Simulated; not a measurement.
CH$_{3}$S (doublet)

```xyz
5

C     0.8848   -2.4541    0.3906
S     2.0614   -2.7889    1.6945
H     1.2601   -1.5690   -0.1540
H    -0.1119   -2.2018    0.7828
H     0.8163   -3.2812   -0.3320
```

Geometry: PBE0-D3(BJ)/def2-SVP.

Method: isolated molecule in a Gaussian basis; Kohn-Sham density functional theory, functional PBE0.

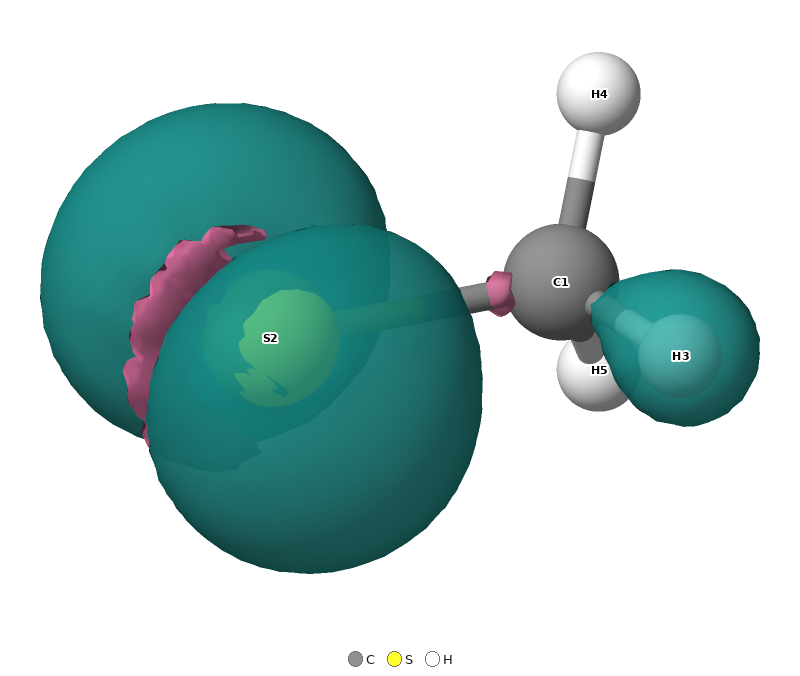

Figure 1. Isosurfaces of the spin density (α minus β) at +0.03 (teal) and −0.03 e/Å³ (pink), seen at an oblique angle.

Which atoms carry the spin?

The unpaired spin (1 electron) lies mostly on S2 (about 0.9), in electrons by Hirshfeld's partition.

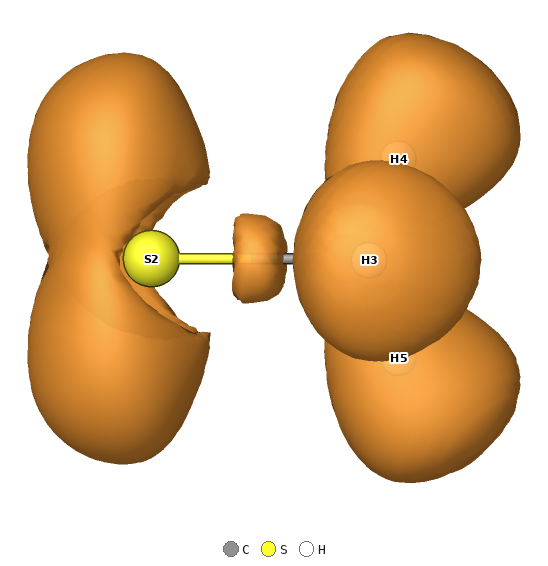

Figure 2. Isosurface of the ELF at 0.8 (orange), seen across its widest extent. Only the valence region is drawn (cores and ρ < 0.01 e/Å³ removed).

Describe the localisation domains.

The ELF exceeds this value in one region between bonded C–S atoms (shared pairs), three regions around hydrogen nuclei and one ring or bowl of non-bonding electrons around S.


C–S (1.79 Å): the ELF peaks at about 0.90 between the atoms (a shared electron pair). C–H (1.10 Å): the ELF climbs to about 1 towards the hydrogen, as it does in any bond to H: an ordinary covalent bond to hydrogen.

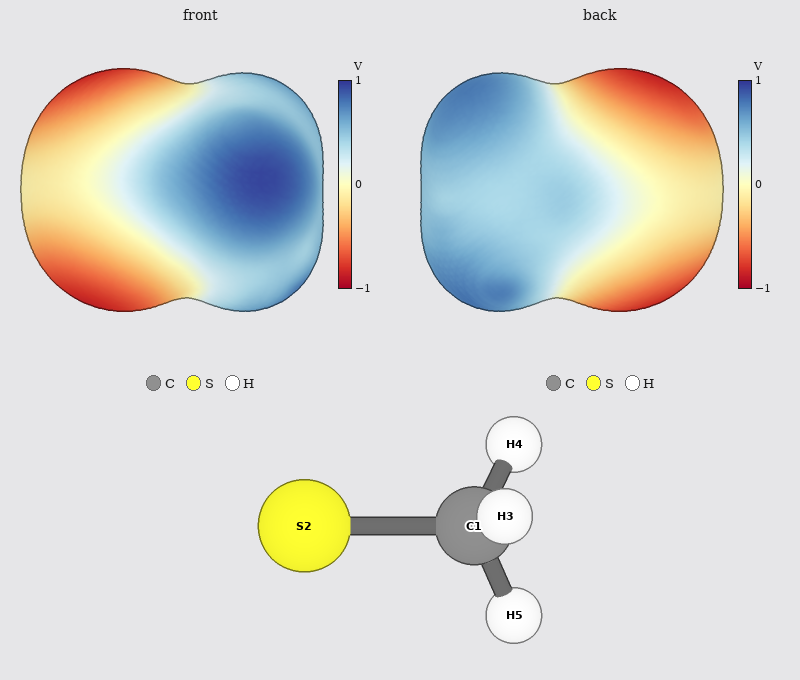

Figure 3. The electrostatic potential painted on the density surface at 0.001 e/bohr³, seen from the front and from behind; red is negative and blue positive. The bare structure is drawn below in the same view.

Which sites attract a positive test charge, and which a negative one?

A positive charge is drawn to the negative regions and a negative charge to the positive ones. The most negative region (about −0.8 V) lies over S2, the most positive (about +0.9 V) over H3.

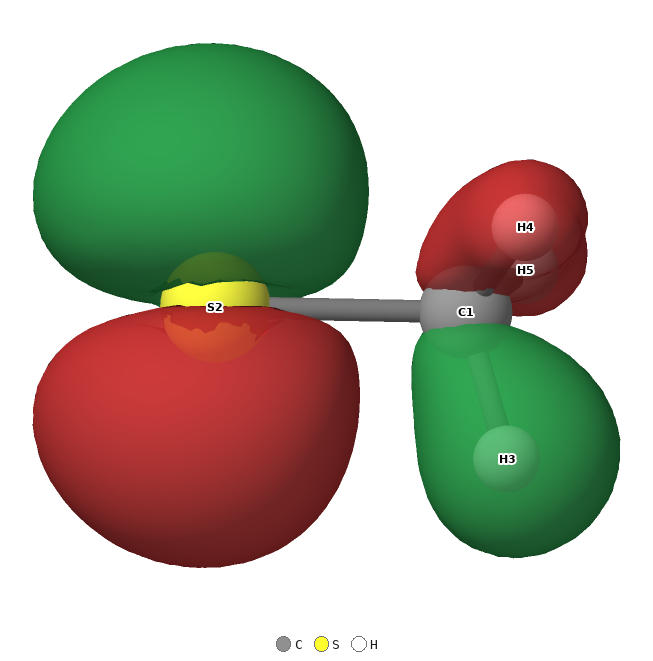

Figure 4. The HOMO−1 (α) at ±0.1 Å⁻³ᐟ² (green and red are the two phases), seen from one side.

Describe this orbital and give its energy.

By Hirshfeld shares it lies mainly on S2 (about 80 %) and C1 (about 10 %); largely a lone pair of S2. Its energy is −8.17 eV.

Cost: the run behind this (5 atoms in its input) took 27 s of wall time on one thread of Intel Xeon at 2.5 GHz (Skylake/Cascade Lake). The command was `dft run input.yaml --threads 1 --pin off --max-ram 2610MiB --events-out events.jsonl --progress --plain --runs-dir runs`. The host was shared with other jobs. The program was a development build.
